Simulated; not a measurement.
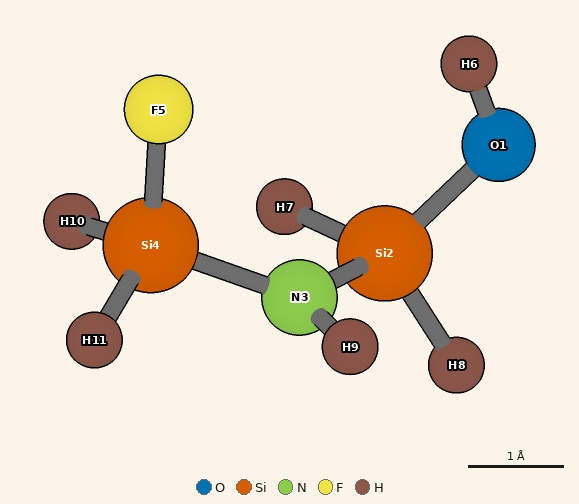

This is the input geometry for a relaxation of Si2NH6OF. Style: ball-and-stick. Shown at a tilt.

The start comes from PBE-D4/def2-SVP.

These are results of RKS PBE0-D4/def2-TZVP, not measurements.

Input file:
```yaml
crystal:
  periodic: [false, false, false]
  atoms:
    - {symbol: O, position_ang: [-0.488488, 2.267708, -0.914445]}
    - {symbol: Si, position_ang: [-0.595119, 0.609314, -1.152689]}
    - {symbol: N, position_ang: [0.619354, -0.323533, -0.289605]}
    - {symbol: Si, position_ang: [0.437028, -1.194505, 1.200367]}
    - {symbol: F, position_ang: [0.615831, -0.216675, 2.512117]}
    - {symbol: H, position_ang: [-0.598288, 2.561280, 0.007448]}
    - {symbol: H, position_ang: [-1.905123, 0.043553, -0.676782]}
    - {symbol: H, position_ang: [-0.402196, 0.457096, -2.627939]}
    - {symbol: H, position_ang: [1.587439, -0.194117, -0.606847]}
    - {symbol: H, position_ang: [-0.952819, -1.744895, 1.260916]}
    - {symbol: H, position_ang: [1.507781, -2.238226, 1.295559]}
basis:
  gaussian: {orbitals: def2-TZVP}
hamiltonian: {xc: pbe0, dispersion: d4}
relax: {f_tol: 0.005, max_steps: 150}
```

Command:
```bash
dft run in.yaml --threads 4 --pin off --events-out ev --progress --plain --max-ram 10444MiB
```

> Where does the relaxation end?

The largest move after the best rigid fit is that of F5, 0.095 Å. Largest moves by element: F 0.095 Å, H 0.086 Å, N 0.049 Å, O 0.048 Å, Si 0.032 Å. Some distances before and after: Si4–F5 1.646 → 1.604 Å, O1–Si2 1.679 → 1.642 Å, Si2–N3 1.758 → 1.728 Å, N3–Si4 1.735 → 1.708 Å. Among the angles between lasting bonds that change: Si2–O1–H6 115.2° → 117.7°. Over 10 accepted moves (11 points after the start) the energy falls by 9.40 kJ/mol. The largest force component goes from 1 to 0.0021 eV/Å. The line search rejected the trial step at point 5 of the run, counted from 0.

Final geometry:

```xyz
11

O    -0.4712    2.2317   -0.9410
Si   -0.5899    0.6035   -1.1214
N     0.6142   -0.2857   -0.2588
Si    0.4300   -1.1925    1.1764
F     0.5451   -0.2737    2.4855
H    -0.5452    2.5889   -0.0544
H    -1.8826    0.0852   -0.6062
H    -0.4386    0.4016   -2.5782
H     1.5670   -0.1543   -0.5730
H    -0.9222   -1.7877    1.2067
H     1.5190   -2.1899    1.2726
```

The end point in the same view:

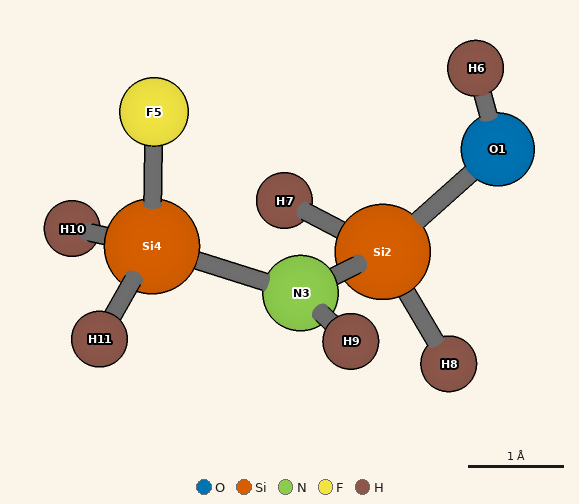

Run time: the PBE0-D4/def2-TZVP relaxation behind this (11 atoms in its input) needed 41 s of wall time on 4 threads of Arm Neoverse V1. The host was shared, so the time is rough. The program was a development build.
